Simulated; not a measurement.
**MgV (element-swapped structure): how the settings move a single-point run**

Question: which choices in the input matter for MgV (element-swapped structure)?

Method: reference: DFT PBE, plane waves, PAW, scalar-relativistic, no spin polarisation.

### Step 1. The system as given

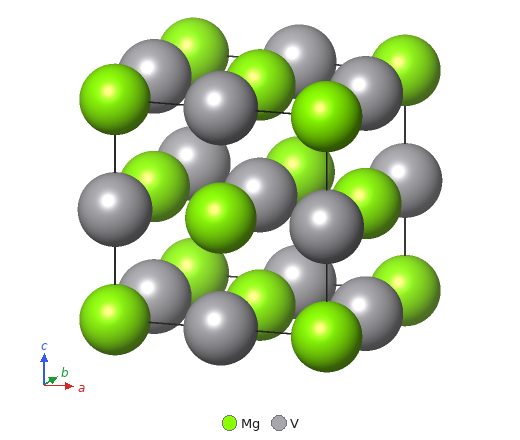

Start, viewed slightly off an axis; magnesium green, vanadium grey. Atoms on the faces are drawn again on the opposite ones. The cell drawn here is the conventional one.

As a file:

```xyz
2
Lattice="0.0000 2.4427 2.4427 2.4427 0.0000 2.4427 2.4427 2.4427 0.0000" Properties=species:S:1:pos:R:3 pbc="T T T"
Mg    0.0000    0.0000    0.0000
V     2.4427    2.4427    2.4427
```

### Step 2. Reference

File input.yaml:

```yaml
crystal:
  lattice:
    - [0.0, 2.442695, 2.442695]
    - [2.442695, 0.0, 2.442695]
    - [2.442695, 2.442695, 0.0]
  atoms:
    - { symbol: Mg, position: [0.0, 0.0, 0.0] }
    - { symbol: V, position: [0.5, 0.5, 0.5] }
  symmetry: { tolerance: 0.0003 }
kpoints:
  mp_grid: { grid: [6, 6, 6], shift: [0, 0, 0] }
magnetization:
  spin_polarized: false
scf:
  occupations: { method: fermi_dirac, width: 0.0127 }
hamiltonian:
  pseudopotentials: { kind: paw }
  xc: pbe
basis:
  ecutwfc: 420
output:
  forces: true
  stress: true
  eigenvalues: true
```

On the command line:

```console
$ dft run input.yaml --threads 1 --pin off --max-ram 2560MiB --backend cpu --events-out ev --progress --plain --runs-dir out
```

The program printed:

```text
Warning: RAYON_NUM_THREADS=1 ignored (pool sized by the plan → 1); use --threads N
Engine: dft, aarch64-unknown-linux-gnu
Pseudopotentials: kind: paw
Pseudopotential: Mg, paw, valence charge 10, recommended cutoff 420 eV (normal), Mg.paw
Pseudopotential: V, paw, valence charge 13, recommended cutoff 420 eV (normal), V.paw
Functional definition: PBE
  parameter kappa = 0.804
  parameter beta = 0.06672455060314922
  exchange = pbe_x(kappa = kappa, mu = beta*pi^2/3)
  correlation = pbe_c(beta = beta)
Crystal: 2 atoms, lattice volume = 29.150 Å³
Basis set: ecut = 420 eV, 537 PW (Γ), exchange–correlation on 48×48×48 points (8 copies of the dense FFT grid, shifted against one another)
Bands: 16, of which v1, the nominal top of the filled ones, is band 12 counted from 1 (11 counted from 0)
Symmetry: 48 space group operations
Space group: Fm-3m (ITA 225), of the structure as read, at distance tolerance 9.2e-4 Å
k-points: 16 of 216
Non-local potential: Mg, projectors of the file, l = 0: 3, l = 1: 2, l = 2: 1
Non-local potential: V, projectors of the file, l = 0: 3, l = 1: 2, l = 2: 3, l = 3: 1
PAW form: soft (Blöchl's): semilocal exchange-correlation on the pseudo side does not see the compensation charge
PAW one-centre angular grid: Mg, 110 points (default); XC on 64 Gauss nodes
PAW one-centre angular grid: V, 590 points (default); XC on 64 Gauss nodes
Initial density: superposition of atomic densities (neutral atoms: chi_scale 0, normalization atom), corrected by the library's trained network
Initial wavefunctions: pseudopotential atomic-orbital guess
Functional: x = pbe(κ = 0.804, μ = 0.2195149727645171), c = pbe(β = 0.06672455060314922)
SCF iter   1: F=—  HF=-4833.047627 eV  |F-HF|=—  |Δ(HF+E_count)|=         —  Δρ=2.29e-2  dr2=1.93e-1  ethr=1.77e-3  ⟨swp⟩=5.8  Hψ=1214  notcnv=0
preconditioner: auto → none  [insulator: Δε(μ)=0.044 eV  Ē_g=4.626 eV  σ=0.013 eV  W_gap=0.50  n_scr=14 (ndim 8)  ℏωp=18.2 eV  f_vac=0.000  D(μ)=8.95/eV (n_scr^D=180)  ε∞_Penn≈16.5]
SCF iter   2: F=—  HF=-4833.012884 eV  |F-HF|=—  |Δ(HF+E_count)|=   3.47e-2  Δρ=5.36e-3  dr2=1.16e-2  ethr=8.38e-4  ⟨swp⟩=2.0  Hψ=448  notcnv=0  defer=3
SCF iter   3: F=—  HF=-4833.010713 eV  |F-HF|=—  |Δ(HF+E_count)|=   2.17e-3  Δρ=1.09e-3  dr2=3.17e-4  ethr=5.04e-5  ⟨swp⟩=2.0  Hψ=359  notcnv=0  defer=3
SCF iter   4: F=—  HF=-4833.010680 eV  |F-HF|=—  |Δ(HF+E_count)|=   3.38e-5  Δρ=1.35e-4  dr2=1.59e-6  ethr=1.38e-6  ⟨swp⟩=2.0  Hψ=291  notcnv=0  defer=3
SCF iter   5: F=—  HF=-4833.010681 eV  |F-HF|=—  |Δ(HF+E_count)|=   1.36e-6  Δρ=2.93e-5  dr2=9.21e-8  ethr=6.91e-9  ⟨swp⟩=2.0  Hψ=438  notcnv=0  defer=3
SCF iter   6: F=-4833.010681 eV  HF=-4833.010681 eV  |F-HF|=4.09e-9  |Δ(HF+E_count)|=   1.29e-7  Δρ=4.49e-6  dr2=1.78e-9  ethr=4.00e-10  ⟨swp⟩=5.4  Hψ=1083  notcnv=0
SCF 1 converged in 6 iterations: F = -4833.010681 eV  dr2 = 1.78e-9
SCF converged after 6 iterations
Free energy (F): -4833.010681 eV
Harris-Foulkes:  -4833.010681 eV  (|F-HF|=4.09e-9)
Internal energy: -4833.006904 eV  (E = F + TS)
E sigma→0 (E₀):  -4833.008792 eV
Entropy (-TS):   -0.003777 eV (-1.889 meV/atom)
Fermi energy:    12.260013 eV
--- Per-component energies (eV) ---
  E_band       = -481.066271
  E_kinetic    = 415.419829
  E_local      = -2482.797447  (includes V_loc(G=0)·N_el)
  E_nonlocal   = 55.122806
  E_hartree    = 980.215458
  E_xc         = -159.886447
  E_vxc        = -203.391369  (∫ρ·V_xc dr)
  E_paw        = -1405.912428  (= ΣΔE_a)
  E_vpaw       = -225.851445  (= ΣTr[D̂ρ^β])
  E_aug_tail   = 0.000263  (compensation charges beyond the density's cutoff)
  E_ewald      = -2235.168939
  E_smearing   = -0.003777  (= −TS)
  E_closure    = -0.000000  (closes the sum)
  Σ components = -4833.010681   (vs F -4833.010681, Δ=0.00e0)
--- Forces (eV/Å), atoms counted from 1 ---
  atom   1  Mg    -0.00000000     0.00000000     0.00000000
  atom   2  V      0.00000000     0.00000000    -0.00000000
  max |Σ_I F_I| component: 5.78e-29 eV/Å
--- Stress (GPa, compression-positive) ---
       24.561164      -0.000000      -0.000000
       -0.000000      24.561164       0.000000
        0.000000       0.000000      24.561164
  P = ⅓ Tr σ = 24.5612 GPa (245.612 kbar)
--- Band table (eV; the first three rows and the last of 16) ---
  k-point 0: bands = ["-62.1870", "-51.5353", "-28.9519", "-28.9519", "-28.9519", "-25.3996", "-25.3996", "-25.3996", "4.9928", "12.0144", "12.0144", "12.0144", "12.4787", "12.4787", "22.9085", "22.9085"]
  k-point 1: bands = ["-62.1866", "-51.5340", "-28.9530", "-28.9506", "-28.9506", "-25.4214", "-25.4058", "-25.4058", "5.5625", "11.6758", "12.1075", "12.1075", "12.5229", "12.5229", "19.9650", "22.6270"]
  k-point 2: bands = ["-62.1857", "-51.5313", "-28.9552", "-28.9478", "-28.9478", "-25.4648", "-25.4181", "-25.4181", "7.1237", "10.8691", "11.9026", "11.9026", "13.1273", "13.1273", "16.4843", "21.7454"]
  k-point 15: bands = ["-62.1849", "-51.5272", "-28.9787", "-28.9695", "-28.9530", "-25.4427", "-25.4360", "-25.4275", "9.9591", "10.5027", "10.7342", "12.4576", "13.8289", "14.5070", "15.0138", "15.9251"]
```

Run time: 0.71 s. Hardware: 1 thread of Arm Neoverse V1, shared host; peak memory 0.27 GiB.

### Step 3. Variant: mp_grid.shift [0.5, 0.5, 0.5], ecutrho_ratio 8

Edit input.yaml of step 2 so:

```diff
@@ -10,3 +10,3 @@
 kpoints:
-  mp_grid: { grid: [6, 6, 6], shift: [0, 0, 0] }
+  mp_grid: { grid: [6, 6, 6], shift: [0.5, 0.5, 0.5] }
 magnetization:
@@ -20,2 +20,3 @@
   ecutwfc: 420
+  ecutrho_ratio: 8
 output:
```

On the command line:

```console
$ dft run input.yaml --threads 1 --pin off --max-ram 2560MiB --backend cpu --events-out ev --progress --plain --runs-dir out
```

The program printed:

```text
Warning: crystal.symmetry: narrowed to the stabiliser of the k-point mesh — unitary ops 48 → 12; excluded 36 operations that carry a point of the 6×6×6 mesh (shift [0.5, 0.5, 0.5]) off the mesh (the run samples exactly the mesh kpoints.mp_grid names, as under crystal.symmetry.detect: false, and its converged state has the mesh's symmetry, not the crystal's; ε∞, the Born charges and the force constants of a linear response (`dielectric:` by the response, `phonons.method: dfpt`) are averaged over those of the crystal's operations that the state keeps within a tolerance, where `mesh_tensors`, `unaveraged_element` or `gamma_mean_max_change_ev_ang2` stands beside them; a row that `dielectric.field_direction` solves alone is averaged likewise, with nothing beside; a Γ-centred mesh of equal divisions is mapped onto itself by every operation and keeps the whole group, as does a half-shifted one under kpoints.further_shifts: images)
Warning: RAYON_NUM_THREADS=1 ignored (pool sized by the plan → 1); use --threads N
[... 9 set-up lines as earlier in the session ...]
Crystal: 2 atoms, lattice volume = 29.150 Å³
Basis set: ecut = 420 eV, 537 PW (Γ), exchange–correlation on 72×72×72 points (8 copies of the dense FFT grid, shifted against one another)
Bands: 16, of which v1, the nominal top of the filled ones, is band 12 counted from 1 (11 counted from 0)
Symmetry: 12 space group operations
k-points: 28 of 216
[... 8 set-up lines as earlier in the session ...]
SCF iter   1: F=—  HF=-4833.053992 eV  |F-HF|=—  |Δ(HF+E_count)|=         —  Δρ=2.29e-2  dr2=1.94e-1  ethr=1.77e-3  ⟨swp⟩=5.9  Hψ=2102  notcnv=0
preconditioner: auto → none  [insulator: Δε(μ)=0.117 eV  Ē_g=4.600 eV  σ=0.013 eV  W_gap=0.98  n_scr=14 (ndim 8)  ℏωp=18.2 eV  f_vac=0.000  D(μ)=0.39/eV (n_scr^D=0)  ε∞_Penn≈16.7]
SCF iter   2: F=—  HF=-4833.018534 eV  |F-HF|=—  |Δ(HF+E_count)|=   3.55e-2  Δρ=4.97e-3  dr2=1.10e-2  ethr=8.42e-4  ⟨swp⟩=2.0  Hψ=786  notcnv=0  defer=3
SCF iter   3: F=—  HF=-4833.016366 eV  |F-HF|=—  |Δ(HF+E_count)|=   2.17e-3  Δρ=8.97e-4  dr2=3.06e-4  ethr=4.79e-5  ⟨swp⟩=2.0  Hψ=630  notcnv=0  defer=3
SCF iter   4: F=—  HF=-4833.016318 eV  |F-HF|=—  |Δ(HF+E_count)|=   4.75e-5  Δρ=9.54e-5  dr2=6.10e-7  ethr=1.33e-6  ⟨swp⟩=2.0  Hψ=519  notcnv=0  defer=3
SCF iter   5: F=—  HF=-4833.016316 eV  |F-HF|=—  |Δ(HF+E_count)|=   2.05e-6  Δρ=2.51e-5  dr2=7.80e-8  ethr=2.65e-9  ⟨swp⟩=2.0  Hψ=770  notcnv=0  defer=3
SCF iter   6: F=-4833.016316 eV  HF=-4833.016316 eV  |F-HF|=2.57e-9  |Δ(HF+E_count)|=   7.75e-8  Δρ=4.13e-6  dr2=1.56e-9  ethr=3.39e-10  ⟨swp⟩=5.2  Hψ=1731  notcnv=0
SCF 1 converged in 6 iterations: F = -4833.016316 eV  dr2 = 1.56e-9
SCF converged after 6 iterations
Free energy (F): -4833.016316 eV
Harris-Foulkes:  -4833.016316 eV  (|F-HF|=2.57e-9)
Internal energy: -4833.015665 eV  (E = F + TS)
E sigma→0 (E₀):  -4833.015991 eV
Entropy (-TS):   -0.000651 eV (-0.326 meV/atom)
Fermi energy:    12.245525 eV
--- Per-component energies (eV) ---
  E_band       = -481.195121
  E_kinetic    = 415.427040
  E_local      = -2482.710883  (includes V_loc(G=0)·N_el)
  E_nonlocal   = 55.124513
  E_hartree    = 980.142662
  E_xc         = -159.880103
  E_vxc        = -203.383545  (∫ρ·V_xc dr)
  E_paw        = -1405.949964  (= ΣΔE_a)
  E_vpaw       = -225.937188  (= ΣTr[D̂ρ^β])
  E_aug_tail   = 0.000007  (compensation charges beyond the density's cutoff)
  E_ewald      = -2235.168939
  E_smearing   = -0.000651  (= −TS)
  E_closure    = 0.000000  (closes the sum)
  Σ components = -4833.016316   (vs F -4833.016316, Δ=0.00e0)
--- Forces (eV/Å), atoms counted from 1 ---
  atom   1  Mg    -0.00000000    -0.00000000    -0.00000000
  atom   2  V      0.00000000    -0.00000000    -0.00000000
  max |Σ_I F_I| component: 6.68e-29 eV/Å
--- Stress (GPa, compression-positive) ---
       24.227030       0.134792       0.134792
        0.134792      24.227030       0.134792
        0.134792       0.134792      24.227030
  P = ⅓ Tr σ = 24.2270 GPa (242.270 kbar)
--- Band table (eV; the first three rows and the last of 28) ---
  k-point 0: bands = ["-62.2082", "-51.5298", "-28.9739", "-28.9729", "-28.9729", "-25.4049", "-25.4049", "-25.3837", "5.1372", "11.9345", "12.0570", "12.0570", "12.4719", "12.4719", "21.8172", "22.8368"]
  k-point 1: bands = ["-62.2077", "-51.5281", "-28.9765", "-28.9728", "-28.9694", "-25.4292", "-25.4136", "-25.3917", "5.8851", "11.5222", "12.0410", "12.1775", "12.4306", "12.7723", "19.3867", "20.8559"]
  k-point 2: bands = ["-62.2069", "-51.5255", "-28.9785", "-28.9719", "-28.9674", "-25.4695", "-25.4250", "-25.4018", "7.5567", "10.6993", "11.7882", "11.9186", "13.1140", "13.4302", "16.0431", "20.2067"]
  k-point 27: bands = ["-62.2065", "-51.5240", "-28.9838", "-28.9748", "-28.9698", "-25.4535", "-25.4307", "-25.4287", "9.0518", "9.9978", "11.4509", "12.0010", "13.4504", "13.8853", "14.8585", "18.6799"]
```

Wall time 1.1 s (1 thread of Arm Neoverse V1, shared host); peak memory 0.3 GiB.

Changing the k-point mesh and numerical grids moves the energy by -2.8 meV/atom, and the pressure goes from 24.6 to 24.2 GPa. Of the settings changed, the mesh is the one that moves energies this far.

### Step 4. Changed: spin_polarized true, ecutwfc 600 eV

Edit input.yaml of step 2 so:

```diff
@@ -12,3 +12,3 @@
 magnetization:
-  spin_polarized: false
+  spin_polarized: true
 scf:
@@ -19,3 +19,3 @@
 basis:
-  ecutwfc: 420
+  ecutwfc: "600 eV"
 output:
```

On the command line:

```console
$ dft run input.yaml --threads 1 --pin off --max-ram 2560MiB --backend cpu --events-out ev --progress --plain --runs-dir out
```

The program printed:

```text
Warning: RAYON_NUM_THREADS=1 ignored (pool sized by the plan → 1); use --threads N
band count auto-derived: 17 (N_el = 23.0; filled up to band 12; 16 by the electrons, moments and atoms)
[... 9 set-up lines as earlier in the session ...]
Crystal: 2 atoms, lattice volume = 29.150 Å³
Basis set: ecut = 600 eV, 941 PW (Γ), exchange–correlation on 60×60×60 points (8 copies of the dense FFT grid, shifted against one another)
Bands: 17, of which v1, the nominal top of the filled ones, is band 12 counted from 1 (11 counted from 0)
[... 2 set-up lines as earlier in the session ...]
k-points: 16 of 216
[... 5 set-up lines as earlier in the session ...]
Initial density: superposition of atomic densities (chi_scale 0.1, normalization cell, long waves kept (reshape's long-wave potential 0.00 eV rms))
[... 2 set-up lines as earlier in the session ...]
iter 1 solved again at ethr=1.54e-3 eV; its pass at ethr=3.10e-3 eV (dr2=3.55e-1 eV) is discarded
SCF iter   1: F=—  HF=-4830.819166 eV  |F-HF|=—  |Δ(HF+E_count)|=         —  Δρ=1.35e-1 (↑1.35e-1 ↓1.27e-1)  dr2=8.15e-2  dr2_m=4.58e0  M=3.240 μB ∫|m|=3.240 μB  ethr=1.54e-3  ⟨swp⟩=1.0  Hψ=1623  notcnv=0
Mixer restart at iter 1: flushing history
SCF iter   2: F=—  HF=-4832.849244 eV  |F-HF|=—  |Δ(HF+E_count)|=         —  Δρ=3.78e-2 (↑3.78e-2 ↓2.83e-2)  dr2=9.15e-2  dr2_m=2.58e-1  M=2.178 μB ∫|m|=2.188 μB  β_m=0.30  ethr=3.54e-4  ⟨swp⟩=5.3  Hψ=1601  notcnv=0  defer=11
preconditioner: auto → Kerker (q_TF=auto, 2.623 Å⁻¹)  [metal: Δε(μ)=0.018 eV  Ē_g=5.978 eV  σ=0.013 eV  W_gap=0.31  n_scr=14 (ndim 8)  ℏωp=18.2 eV  f_vac=0.000  D(μ)=3.61/eV (n_scr^D=58)]
spin=Collinear: Kerker preconditioning applied to the charge; magnetization (m = ρ↑ − ρ↓) channel mixes plain (no charge-response kernel on spin).
SCF iter   3: F=—  HF=-4832.906546 eV  |F-HF|=—  |Δ(HF+E_count)|=   5.73e-2  Δρ=2.61e-2 (↑2.61e-2 ↓2.32e-2)  dr2=4.62e-2  dr2_m=1.41e-1  M=2.128 μB ∫|m|=2.142 μB  β_m=0.65  ethr=3.54e-4  ⟨swp⟩=2.0  Hψ=930  notcnv=0  defer=37
SCF iter   4: F=—  HF=-4833.071032 eV  |F-HF|=—  |Δ(HF+E_count)|=   1.64e-1  Δρ=2.79e-2 (↑2.79e-2 ↓1.58e-2)  dr2=5.63e-2  dr2_m=1.23e-1  M=1.593 μB ∫|m|=1.628 μB  β_m=0.64  ethr=2.01e-4  ⟨swp⟩=2.3  Hψ=777  notcnv=0  defer=38
SCF iter   5: F=—  HF=-4833.106535 eV  |F-HF|=—  |Δ(HF+E_count)|=   3.55e-2  Δρ=1.15e-2 (↑1.15e-2 ↓7.20e-3)  dr2=6.37e-3  dr2_m=2.30e-2  M=1.388 μB ∫|m|=1.427 μB  β_m=0.82  ethr=2.01e-4  ⟨swp⟩=2.3  Hψ=800  notcnv=0  defer=38
SCF iter   6: F=—  HF=-4833.118918 eV  |F-HF|=—  |Δ(HF+E_count)|=   1.24e-2  Δρ=3.13e-3 (↑3.13e-3 ↓3.10e-3)  dr2=6.88e-3  dr2_m=5.93e-4  M=1.356 μB ∫|m|=1.374 μB  β_m=0.77  ethr=2.77e-5  ⟨swp⟩=2.1  Hψ=814  notcnv=0  defer=39
SCF iter   7: F=—  HF=-4833.116883 eV  |F-HF|=—  |Δ(HF+E_count)|=   2.03e-3  Δρ=5.40e-3 (↑5.40e-3 ↓3.75e-3)  dr2=1.15e-3  dr2_m=5.55e-3  M=1.363 μB ∫|m|=1.385 μB  β_m=0.88  ethr=2.77e-5  ⟨swp⟩=2.0  Hψ=754  notcnv=0  defer=43
SCF iter   8: F=—  HF=-4833.118568 eV  |F-HF|=—  |Δ(HF+E_count)|=   1.68e-3  Δρ=9.10e-4 (↑9.10e-4 ↓5.25e-4)  dr2=7.45e-5  dr2_m=1.19e-4  M=1.360 μB ∫|m|=1.377 μB  β_m=0.94  ethr=5.00e-6  ⟨swp⟩=2.1  Hψ=782  notcnv=0  defer=43
SCF iter   9: F=—  HF=-4833.118570 eV  |F-HF|=—  |Δ(HF+E_count)|=   2.29e-6  Δρ=8.27e-4 (↑8.27e-4 ↓7.06e-4)  dr2=9.70e-6  dr2_m=1.56e-4  M=1.361 μB ∫|m|=1.380 μB  β_m=0.97  ethr=3.24e-7  ⟨swp⟩=2.2  Hψ=849  notcnv=0  defer=39
SCF iter  10: F=—  HF=-4833.118599 eV  |F-HF|=—  |Δ(HF+E_count)|=   2.91e-5  Δρ=6.00e-4 (↑6.00e-4 ↓4.70e-4)  dr2=8.73e-6  dr2_m=7.60e-5  M=1.361 μB ∫|m|=1.379 μB  β_m=0.99  ethr=4.22e-8  ⟨swp⟩=1.7  Hψ=557  notcnv=0  defer=39
SCF iter  11: F=—  HF=-4833.118620 eV  |F-HF|=—  |Δ(HF+E_count)|=   2.12e-5  Δρ=2.66e-4 (↑2.66e-4 ↓1.97e-4)  dr2=2.23e-6  dr2_m=1.42e-5  M=1.361 μB ∫|m|=1.379 μB  β_m=0.99  ethr=3.79e-8  ⟨swp⟩=1.5  Hψ=552  notcnv=0  defer=39
SCF iter  12: F=—  HF=-4833.118625 eV  |F-HF|=—  |Δ(HF+E_count)|=   4.72e-6  Δρ=2.60e-5 (↑2.60e-5 ↓2.33e-5)  dr2=1.17e-8  dr2_m=1.61e-7  M=1.360 μB ∫|m|=1.379 μB  β_m=0.99  ethr=9.68e-9  ⟨swp⟩=1.6  Hψ=577  notcnv=0  defer=39
SCF iter  13: F=-4833.118625 eV  HF=-4833.118625 eV  |F-HF|=1.84e-10  |Δ(HF+E_count)|=   5.99e-8  Δρ=2.24e-6 (↑2.24e-6 ↓1.83e-6)  dr2=2.79e-10  dr2_m=1.06e-9  M=1.360 μB ∫|m|=1.379 μB  ethr=5.10e-11  ⟨swp⟩=7.0  Hψ=1810  notcnv=0
SCF 1 converged in 13 iterations: F = -4833.118625 eV  dr2 = 2.79e-10
SCF converged after 13 iterations
Magnetization: 1.3605 μB (12.1802 up, 10.8198 down)
Absolute magnetization: 1.3789 μB (∫|ρ↑−ρ↓|, with the PAW one-centre terms)
Spin contamination: 0.0181 ħ² per cell (⟨S²⟩ above its minimum at these occupations)
Per-site moments (μB) at R_I (Å): [(0.045406158501912715, 1.0076116875), (1.1037690817690975, 1.0076116875)]
Free energy (F): -4833.118625 eV
Harris-Foulkes:  -4833.118625 eV  (|F-HF|=1.84e-10)
Internal energy: -4833.118044 eV  (E = F + TS)
E sigma→0 (E₀):  -4833.118334 eV
Entropy (-TS):   -0.000582 eV (-0.291 meV/atom)
Fermi energy:    12.386345 eV
--- Per-component energies (eV) ---
  E_band       = -480.274619
  E_kinetic    = 415.836633
  E_local      = -2484.550918  (includes V_loc(G=0)·N_el)
  E_nonlocal   = 55.888224
  E_hartree    = 981.638161
  E_xc         = -160.044610
  E_vxc        = -203.585770  (∫ρ·V_xc dr)
  E_paw        = -1406.716667  (= ΣΔE_a)
  E_vpaw       = -227.139363  (= ΣTr[D̂ρ^β])
  E_aug_tail   = 0.000073  (compensation charges beyond the density's cutoff)
  E_ewald      = -2235.168939
  E_smearing   = -0.000582  (= −TS)
  E_closure    = 0.000000  (closes the sum)
  Σ components = -4833.118625   (vs F -4833.118625, Δ=0.00e0)
--- Forces (eV/Å), atoms counted from 1 ---
  atom   1  Mg    -0.00000000    -0.00000000    -0.00000000
  atom   2  V      0.00000000    -0.00000000    -0.00000000
  max |Σ_I F_I| component: 7.46e-29 eV/Å
--- Stress (GPa, compression-positive) ---
       26.518467       0.000000      -0.000000
       -0.000000      26.518467      -0.000000
        0.000000       0.000000      26.518467
  P = ⅓ Tr σ = 26.5185 GPa (265.185 kbar)
--- Band table (eV; the first three rows and the last of 32) ---
  k-point 0 ↑: bands = ["-62.2405", "-51.9379", "-29.0099", "-29.0099", "-29.0099", "-25.8045", "-25.8045", "-25.8045", "4.8645", "11.7911", "11.7911", "11.7911", "11.8872", "11.8872", "22.6928", "22.6928", "22.6928"]
  k-point 1 ↑: bands = ["-62.2400", "-51.9366", "-29.0106", "-29.0081", "-29.0081", "-25.8264", "-25.8110", "-25.8110", "5.4344", "11.4707", "11.7149", "11.7149", "12.1058", "12.1058", "19.7827", "22.4180", "22.4180"]
  k-point 2 ↑: bands = ["-62.2392", "-51.9340", "-29.0121", "-29.0047", "-29.0047", "-25.8698", "-25.8240", "-25.8240", "6.9955", "10.7077", "11.4414", "11.4414", "12.7819", "12.7819", "16.2630", "21.5539", "21.5539"]
  k-point 15 ↓: bands = ["-62.2232", "-50.7905", "-29.0118", "-29.0035", "-28.9899", "-24.7252", "-24.7131", "-24.7080", "10.4498", "10.7526", "10.8968", "13.1806", "14.3272", "14.9239", "15.5102", "16.2056", "17.6479"]
```

Wall time 2.4 s (1 thread of Arm Neoverse V1, shared host); peak memory 0.3 GiB.

Changing the spin polarisation and cutoff moves the energy by -54.0 meV/atom, and the pressure goes from 24.6 to 26.5 GPa and the absolute moment goes from 0.00 to 1.38 μB.

(Part 1 of 2 ends here.)
